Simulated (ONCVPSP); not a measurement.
## Run report: Er, pseudopotential generation

System: erbium (Er, Z = 68), core [Kr] 4d10 5s2, reference valence 4f12 5p6 6s2, valence charge 20.
Method: ONCV potential, LDA (Perdew-Zunger), scalar-relativistic, made with ONCVPSP 4.0.1.

### Input file
```
# ATOM AND REFERENCE CONFIGURATION
# atsym  z   nc   nv     iexc    psfile
  Er 68.00   10    3        3      upf
#
#   n    l    f
    1    0    2.00
    2    0    2.00
    2    1    6.00
    3    0    2.00
    3    1    6.00
    3    2   10.00
    4    0    2.00
    4    1    6.00
    4    2   10.00
    5    0    2.00
    4    3   12.00
    5    1    6.00
    6    0    2.00
#
# PSEUDOPOTENTIAL AND OPTIMIZATION
# lmax
    3
#
#   l,   rc,      ep,       ncon, nbas, qcut
    0    3.60    0.00    3    6    1.50
    1    1.55    0.00    3    6    5.90
    2    3.85    0.32    4    9    2.30
    3    0.70    0.00    5   10   25.20
#
# LOCAL POTENTIAL
# lloc, lpopt,  rc(5),   dvloc0
    4    4    0.45    0.00
#
# VANDERBILT-KLEINMAN-BYLANDER PROJECTORs
# l, nproj, debl
    0    3    0.70
    1    3    0.30
    2    1    1.10
    3    2    3.10
#
# MODEL CORE CHARGE
# icmod, fcfact, rcfact
    2    0.25    0.75
#
# LOG DERIVATIVE ANALYSIS
# epsh1, epsh2, depsh
   -2.00    5.00    0.02
#
# OUTPUT GRID
# rlmax, drl
    6.00    0.01
#
# TEST CONFIGURATIONS
# ncnf
    4
# nvcnf
#   n    l    f
    3
    4    3   12.00
    5    1    6.00
    6    0    1.00
#
    3
    4    3   12.00
    5    1    6.00
    6    0    0.00
#
    3
    4    3   11.00
    5    1    6.00
    6    0    0.00
#
    3
    4    3   10.00
    5    1    6.00
    6    0    0.00
#
```

Hardware: 1 CPU thread, shared host.

Command:
```bash
oncvpsp.x < Er.dat > Er.out
```

### The program's output (extracts)
```
ONCVPSP  (Optimized Norm-Conservinng Vanderbilt PSeudopotential)
scalar-relativistic version 4.0.1

#   n    l    f        energy (Ha)
    1    0    2.00    -2.1066728E+03
    2    0    2.00    -3.5395352E+02
    2    1    6.00    -3.1317740E+02
    3    0    2.00    -7.9287040E+01
    3    1    6.00    -6.6884949E+01
    3    2   10.00    -5.1333757E+01
    4    0    2.00    -1.5617662E+01
    4    1    6.00    -1.1536797E+01
    4    2   10.00    -6.0710287E+00
    5    0    2.00    -1.9115496E+00
    4    3   12.00    -1.2329451E-01
    5    1    6.00    -9.7469840E-01
    6    0    2.00    -1.4666437E-01

Reference configufation results
  iterations    38
  all-electron total energy (Ha)   -1.30781141D+04

Begin loop to  construct optimized pseudo wave functions
and semi-local pseudopoentials for all angular momenta

   Wellstate for l =  0  n =  8
     eigenvalue =   0.5533
     asymptotic potential =   1.0533
     half-point radius =  8.7971

   Wellstate for l =  0  n =  8
     eigenvalue =   1.2533
     asymptotic potential =   1.7533
     half-point radius =  5.8176

Calculating optimized projector #   1

 for l=   0

    Fraction of norm inside rc  0.456515
    Optimizing pswf for qcut=   1.50 a_B^-1,  ecut=   1.13 Ha
    Residual kinetic energy error=  3.08D-03 Ha

    Energy error per electron        Cutoff
         Ha          eV             Ha
         0.01000     0.27211        0.55
         0.00100     0.02721        2.64
         0.00010     0.00272        7.22
         0.00001     0.00027       14.33

Calculating optimized projector #   2

 for l=   0

    Fraction of norm inside rc  0.151678
    Optimizing pswf for qcut=   1.50 a_B^-1,  ecut=   1.13 Ha
    Residual kinetic energy error=  4.57D-02 Ha

    Energy error per electron        Cutoff
         Ha          eV             Ha
         0.01000     0.27211        1.65
         0.00100     0.02721        4.39
         0.00010     0.00272        8.46
         0.00001     0.00027        9.98

Calculating optimized projector #   3

 for l=   0

    Fraction of norm inside rc  0.256733
    Optimizing pswf for qcut=   1.50 a_B^-1,  ecut=   1.13 Ha
    Residual kinetic energy error=  1.71D-01 Ha

    Energy error per electron        Cutoff
         Ha          eV             Ha
         0.01000     0.27211        3.77
         0.00100     0.02721        7.89
         0.00010     0.00272       13.40
         0.00001     0.00027       20.68

WARNING wellstate: negative energy specified for n= 6 l=  1
WARNING scattering state with energy  0.25000000
WARNING will be used for the first projector

   Wellstate for l =  1  n =  6
     eigenvalue =   0.2500
     asymptotic potential =   0.7500
     half-point radius =  4.3633

   Wellstate for l =  1  n =  7
     eigenvalue =   0.5500
     asymptotic potential =   1.0500
     half-point radius =  6.7818

Calculating optimized projector #   1

 for l=   1

    Fraction of norm inside rc  0.597502
    Optimizing pswf for qcut=   5.89 a_B^-1,  ecut=  17.35 Ha
    Residual kinetic energy error=  5.70D-04 Ha

    Energy error per electron        Cutoff
         Ha          eV             Ha
         0.01000     0.27211        7.21
         0.00100     0.02721       16.08
         0.00010     0.00272       45.07
         0.00001     0.00027       91.01

Calculating optimized projector #   2

 for l=   1

    Fraction of norm inside rc  0.086696
    Optimizing pswf for qcut=   5.89 a_B^-1,  ecut=  17.35 Ha
    Residual kinetic energy error=  2.40D-04 Ha

    Energy error per electron        Cutoff
         Ha          eV             Ha
         0.01000     0.27211        5.37
         0.00100     0.02721       14.06
         0.00010     0.00272       20.40
         0.00001     0.00027       48.43

Calculating optimized projector #   3

 for l=   1

    Fraction of norm inside rc  0.047338
    Optimizing pswf for qcut=   5.89 a_B^-1,  ecut=  17.35 Ha
    Residual kinetic energy error=  1.76D-04 Ha

    Energy error per electron        Cutoff
         Ha          eV             Ha
         0.01000     0.27211        5.03
         0.00100     0.02721       13.11
         0.00010     0.00272       18.95
         0.00001     0.00027       43.72

WARNING wellstate: localized bound state found for n= 5 l= 2
WARNING this state with energy -0.03973417
WARNING will be used for the first projector

Calculating optimized projector #   1

 for l=   2

    Fraction of norm inside rc  0.655663
    Optimizing pswf for qcut=   2.30 a_B^-1,  ecut=   2.64 Ha
    Residual kinetic energy error=  1.03D-02 Ha

    Energy error per electron        Cutoff
         Ha          eV             Ha
         0.01000     0.27211        2.74
         0.00100     0.02721       14.57
         0.00010     0.00272       20.74
         0.00001     0.00027       26.64

   Wellstate for l =  3  n =  6
     eigenvalue =   2.9767
     asymptotic potential =   3.4767
     half-point radius =  2.9956

Calculating optimized projector #   1

 for l=   3

    Fraction of norm inside rc  0.506519
    Optimizing pswf for qcut=  25.21 a_B^-1,  ecut= 317.87 Ha
    Residual kinetic energy error=  1.75D-04 Ha

    Energy error per electron        Cutoff
         Ha          eV             Ha
         0.01000     0.27211      230.66
         0.00100     0.02721      267.69
         0.00010     0.00272     1185.98

Calculating optimized projector #   2

 for l=   3

    Fraction of norm inside rc  0.039923
    Optimizing pswf for qcut=  25.21 a_B^-1,  ecut= 317.87 Ha
    Residual kinetic energy error=  2.51D-06 Ha

    Energy error per electron        Cutoff
         Ha          eV             Ha
         0.01000     0.27211      195.45
         0.00100     0.02721      241.29
         0.00010     0.00272      277.22
         0.00001     0.00027      302.54

Construct Vanderbilt / Kleinmman-Bylander projectors

B matrix Hermiticity error, ll=   0
   1   2   -2.0729E-05
   1   3   -4.9734E-05
   2   3   -2.7735E-05

  Orthonormal projector coefficients  2.8496E+01  2.3657E+00  5.7828E-01

B matrix Hermiticity error, ll=   1
   1   2    1.3126E-04
   1   3   -1.2652E-04
   2   3    1.1729E-05

  Orthonormal projector coefficients  3.4108E+01  1.1140E+01  1.4749E+00

B matrix Hermiticity error, ll=   3
   1   2   -7.1696E-04

  Orthonormal projector coefficients -2.9449E+01 -7.1111E+00

Model core correction analysis
  based on d2Exc/dn_idn_j

d2excae - all-electron derivatives

   -1.894016D-02   -8.994525D-03   -1.304675D-03
   -8.994552D-03   -2.118694D-02   -3.319916D-03
   -1.304443D-03   -3.319437D-03   -2.512831D-02

d2excps - pseudofunction derivatives with no core correction

   -4.168426D-02   -1.286775D-02   -1.380879D-03
   -1.286696D-02   -2.466216D-02   -4.315916D-03
   -1.380787D-03   -4.316325D-03   -2.451978D-02

rms 2nd derivative error    7.900325E-03

amplitude prefactor, scale prefactor
    0.7420    1.9311

d2excps - pseudofunction derivatives with core correction

   -3.714409D-02   -1.104337D-02   -1.287323D-03
   -1.104343D-02   -2.167311D-02   -4.117948D-03
   -1.287100D-03   -4.117483D-03   -2.449589D-02

rms 2nd derivative error    6.161613E-03

Pseudoatom total energy -159.127731

Diagnostic tests using Vanderbilt-Kleinman-Bylander pseudopotentials
  1 or more projectors used as specified by nproj input data

   l    rcore       rmatch      e in        delta e   norm test  slope test

   0   3.6194022   3.7292951  -0.1466644   0.0000208   1.0000479   1.0006365
   0   3.6194022   3.7292951   0.5533356  -0.0000082   1.0000982   1.0000982
   0   3.6194022   3.7292951   1.2533356   0.0000737   1.0000342   1.0000342

   1   1.5571182   1.6043956  -0.9746984   0.0000535   1.0001160   1.0002414
   1   1.5571182   1.6043956   0.2500000   0.0000574   1.0003112   1.0003112
   1   1.5571182   1.6043956   0.5500000   0.0000415   1.0003425   1.0003425

   2   3.8655797   3.9829471  -0.0397342  -0.0000010   0.9999986   0.9999797

   3   0.7027326   0.7240691  -0.1232945   0.0002964   1.0004247   1.0000509
   3   0.7027326   0.7240691   2.9767055  -0.0003345   1.0010213   1.0010213

 Testing for bound ghosts
   n   l    E NL Schr. Eq   E Basis Diag.   E Cutoff

       0                      -39.010412     14.28  WARNING - GHOST(-)
       0                       -7.702136     14.28  WARNING - GHOST(-)
   1   0       -0.146644       -0.146222     14.28

       1                      -16.544526     91.54  WARNING - GHOST(-)
   2   1       -0.974645       -0.973941     91.54

       2                      -19.160317     23.03  WARNING - GHOST(-)
       2                       -3.554841     23.03  WARNING - GHOST(-)
   3   2       -0.039735       -0.038943     23.03

   4   3       -0.122998       -0.058362   1235.34

 Testing for highly-localized positive-energy ghosts
       l    <radius>/rc     E Basis Diag.   E Cutoff

       0        0.833360        3.719754     14.28  WARNING - GHOST(+)

Test configuration 0

   n   l     f        eae           eps        diff
   1   0  2.0000-2106.67283639
   2   0  2.0000 -353.95351610
   2   1  6.0000 -313.17739924
   3   0  2.0000  -79.28703952
   3   1  6.0000  -66.88494928
   3   2 10.0000  -51.33375730
   4   0  2.0000  -15.61766196
   4   1  6.0000  -11.53679718
   4   2 10.0000   -6.07102870
   5   0  2.0000   -1.91154963
   4   3 12.0000   -0.12329451   -0.12299807    2.96D-04
   5   1  6.0000   -0.97469840   -0.97464495    5.35D-05
   6   0  2.0000   -0.14666437   -0.14664355    2.08D-05

    Total energies and differences
      AE_ref= -1.30781141D+04  AE_tst= -1.30781141D+04  dif=  0.00D+00
      PS_ref= -1.59127731D+02  PS_tst= -1.59127731D+02  dif=  7.11D-13
      PSP excitation error= -7.11D-13

Test configuration 1

   n   l     f        eae           eps        diff
   1   0  2.0000-2106.91865902
   2   0  2.0000 -354.19831087
   2   1  6.0000 -313.42233219
   3   0  2.0000  -79.53045908
   3   1  6.0000  -67.12839664
   3   2 10.0000  -51.57733534
   4   0  2.0000  -15.86167560
   4   1  6.0000  -11.78102681
   4   2 10.0000   -6.31556421
   5   0  2.0000   -2.15930511
   4   3 12.0000   -0.36834295   -0.36766948    6.73D-04
   5   1  6.0000   -1.22165180   -1.22248949   -8.38D-04
   6   0  1.0000   -0.34313318   -0.34394770   -8.15D-04

    Total energies and differences
      AE_ref= -1.30781141D+04  AE_tst= -1.30778706D+04  dif=  2.44D-01
      PS_ref= -1.59127731D+02  PS_tst= -1.58884596D+02  dif=  2.43D-01
      PSP excitation error=  4.22D-04

Test configuration 2

   n   l     f        eae           eps        diff
   1   0  2.0000-2107.20475873
   2   0  2.0000 -354.48242989
   2   1  6.0000 -313.70665937
   3   0  2.0000  -79.81229628
   3   1  6.0000  -67.41027487
   3   2 10.0000  -51.85942330
   4   0  2.0000  -16.14443072
   4   1  6.0000  -12.06411525
   4   2 10.0000   -6.59911511
   5   0  2.0000   -2.44718485
   4   3 12.0000   -0.65239759   -0.65344515   -1.05D-03
   5   1  6.0000   -1.50737510   -1.51197620   -4.60D-03

    Total energies and differences
      AE_ref= -1.30781141D+04  AE_tst= -1.30774233D+04  dif=  6.91D-01
      PS_ref= -1.59127731D+02  PS_tst= -1.58435057D+02  dif=  6.93D-01
      PSP excitation error= -1.83D-03

Test configuration 3

psatom: WARNING lschvkbb convergence error n,l,iter=   4   3   3
ea(ii),et,emin,emax -1.229981E-01 -1.352979E-01 -1.352979E-01 -1.352979E-01
run_config: WARNING for fully non-local PS atom, stg. 1
 WARNING no output for configuration 4

Test configuration 4

psatom: WARNING lschvkbb convergence error n,l,iter=   4   3   3
ea(ii),et,emin,emax -1.229981E-01 -1.352979E-01 -1.352979E-01 -1.352979E-01
run_config: WARNING for fully non-local PS atom, stg. 1
 WARNING no output for configuration 5
```

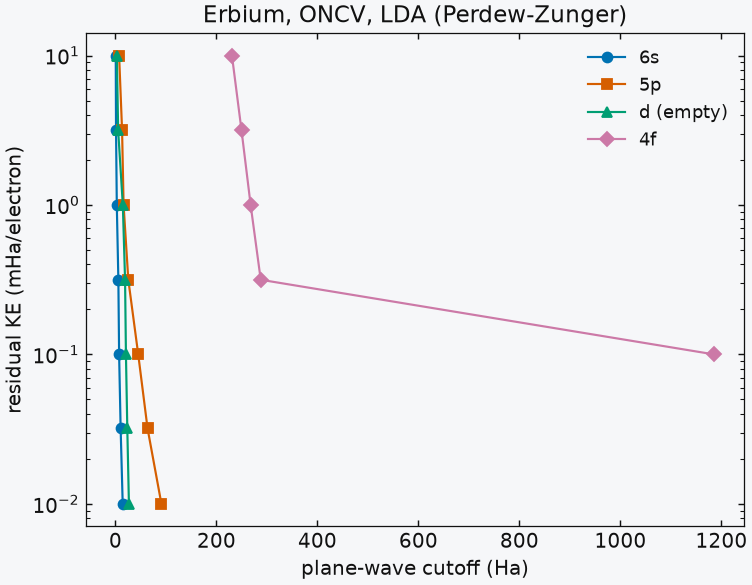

Fig. 1: Residual kinetic energy of the pseudo-waves (the first of each channel, and further valence shells) beyond the plane-wave cutoff, as the generator prints it.

- Cutoffs for the occupied states: 268 Ha for 1 mHa and 1186 Ha for 0.1 mHa per electron. The first is set by 4f.
- Cutoffs for 1 mHa per electron: 4f: 268 Ha; 5p: 16 Ha; d (empty): 15 Ha; 6s: 2.6 Ha.
- Hardest wave at 1 mHa per electron: 4f, with rc = 0.70 bohr and qcut = 25.2 1/bohr. The optimisation minimises, but can't always remove, the kinetic energy above qcut²/2 = 317.5 Ha, and a larger rc would as a rule soften the wave at some cost in transferability. The potential isn't sound: its ghost test gives GHOST(-) flagged for s at -1061.5 eV, s at -209.6 eV, p at -450.2 eV, d at -521.4 eV, d at -96.7 eV; GHOST(+) flagged for s at 101.2 eV.

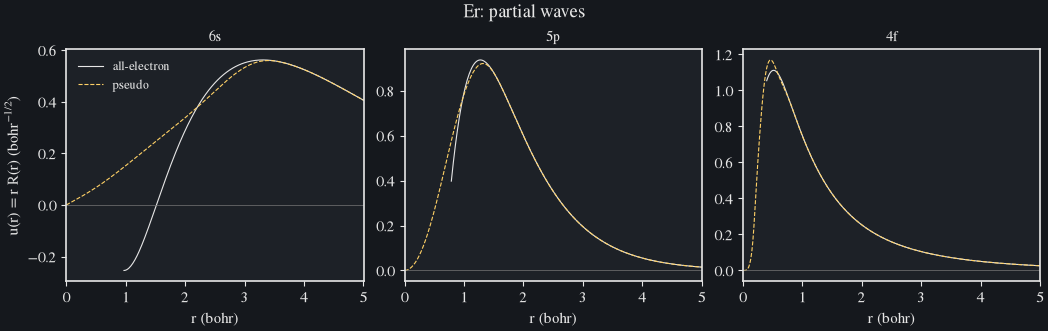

Fig. 2: All-electron valence functions (solid) with their pseudo partners (dashed). The innermost oscillations of some all-electron curves aren't drawn. Reference configuration 4f12 5p6 6s2.

- Matching radii: 6s at 3.60 bohr; 5p at 1.55 bohr; 4f at 0.70 bohr. The curves merge smoothly, so the plot gives these only roughly.
- Nodes of the pseudo-waves: 6s has no node; 5p has no node; 4f has no node.

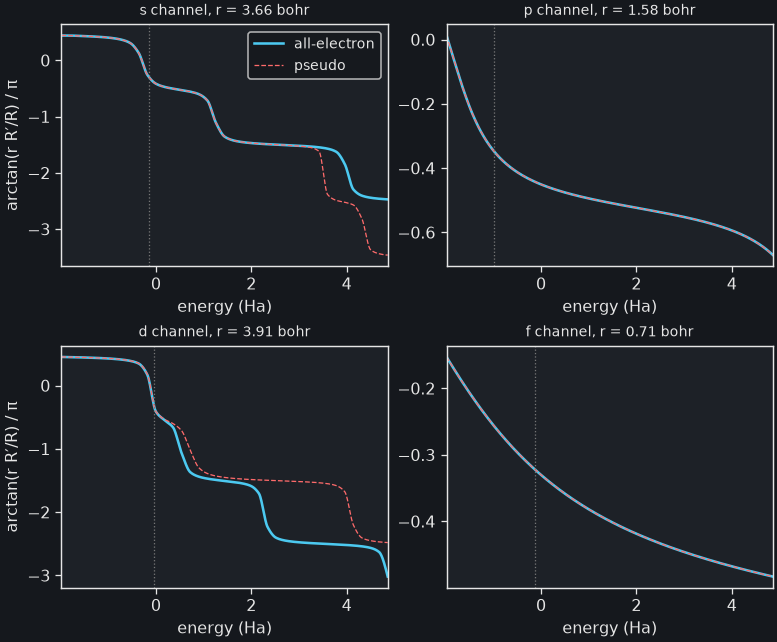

Fig. 3: Unwrapped phase arctan(r R′/R) in units of π against energy, all-electron (solid) and pseudo (dashed); the pseudo phase is matched to the all-electron one at the reference energy. Here R(r) is the radial function. A near-vertical step is a level narrower than the spacing of the points behind the curves. The dotted line marks the reference energy of the channel.

- Ghost states: Going away from the reference energies, the phases part by more than π/2 in: s at about 3.5 Ha (above its reference energy, pseudo phase lower, at the flagged ghost); d at about 2.3 Ha (above its reference energy, pseudo phase higher). Such a step is either a state that only one of the two atoms has or an ordinary level shifted in energy. The separate test gives: GHOST(-) flagged for s at -1061.5 eV, s at -209.6 eV, p at -450.2 eV, d at -521.4 eV, d at -96.7 eV; GHOST(+) flagged for s at 101.2 eV. The bound ghosts lie below the range of the plot.
- Range over which the phases agree within 0.05 rad: s: between about -1.9 and 3.2 Ha; p: over the whole range drawn; d: up to about 0.2 Ha; f: over the whole range drawn.
- First channel to depart above its reference energy: the d channel: its phase error passes 0.05 rad 0.2 Ha above its reference energy, against 3.4 Ha for s.

### Key numbers

- outcome: generated, with a ghost state
- cutoffs needed: 268 Ha and 1186 Ha (the cutoffs at which the residual kinetic energy of the hardest occupied pseudo-wave falls to 1 and 0.1 mHa per electron)
- ghost test: GHOST(-) flagged for s at -1061.5 eV, s at -209.6 eV, p at -450.2 eV, d at -521.4 eV, d at -96.7 eV; GHOST(+) flagged for s at 101.2 eV
- configuration tests: 2 of 4 tests not solved
- rms error of d²Exc/dni dnj: 7.90 mHa without and 6.16 mHa with the model core
- largest excitation error among the tests solved: -50 meV (all-electron minus pseudo) for 4f12 5p6 6s0
- range over which the phases arctan(r R′/R) at the test radius agree within 0.05 rad (a looser test near the poles than one of phase shifts): s: between about -1.9 and 3.2 Ha; p: over the whole range computed; d: up to about 0.2 Ha; f: over the whole range computed
- wall time: 6.3 s

### Remarks

The potential has a bound ghost state, so it can't be used as it stands. Warnings of the program, in the generation or the tests: wellstate: localized bound state found for n= 5 l= 2; wellstate: negative energy specified for n= 6 l= 1.
